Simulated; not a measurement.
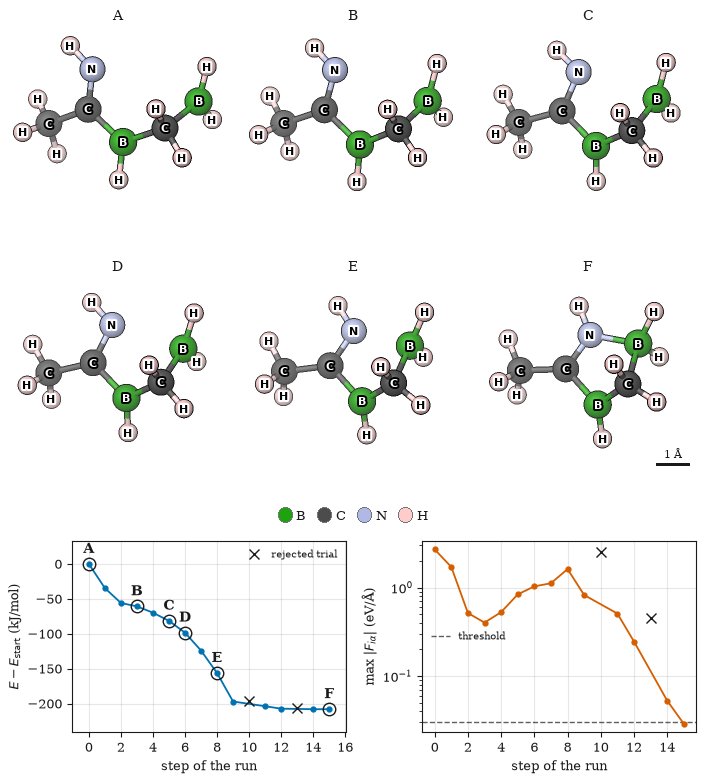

Frames of a relaxation of C$_{3}$H$_{9}$B$_{2}$N (coarse preliminary run), marked on the history of the run. Style: ball-and-stick. Shown from a free direction.

The start comes from a force field.

The calculation used RKS PBE-D4/def2-SVP. Set-up: force threshold 0.03 eV/Å; at most 200 steps.

### What happens along the run?

Over 13 accepted moves (15 points after the start) the energy falls by 208.0 kJ/mol. Largest force component: 2.7 eV/Å at the start, 0.029 eV/Å at the end. The line search rejected the trial steps at points 10, 13 of the run, counted from 0. The atom that moves furthest after the best rigid fit is an H atom (1.39 Å). By element the largest moves are H 1.39 Å, N 1.10 Å, B 0.99 Å, C 0.39 Å. Near-neighbour distances that change, for instance: B–N 3.439 → 1.581 Å, B–C 3.449 → 2.412 Å, B–B 2.656 → 2.275 Å, B–C 1.588 → 1.750 Å. New bonds form: B–N (3.44 → 1.58 Å). Among the angles between lasting bonds that change: B–C–B 112.0° → 88.1°, B–C–N 121.8° → 102.7°, B–C–C 120.0° → 132.9°. Among other motions, groups turn about B–C by about 45°, C–C by about 35°. The run took 21 s on 4 threads of Arm Neoverse V2 (shared host). From step 0 to 3: an H atom moves most (0.39 Å), energy −60.7 kJ/mol. From step 3 to 5: the N atom moves most (0.38 Å), energy −20.7 kJ/mol. From step 5 to 6: an H atom moves most (0.19 Å), energy −16.9 kJ/mol. From step 6 to 8: an H atom moves most (0.38 Å), energy −57.8 kJ/mol. From step 8 to 15: B and H atoms move most (0.26 Å), energy −51.8 kJ/mol.
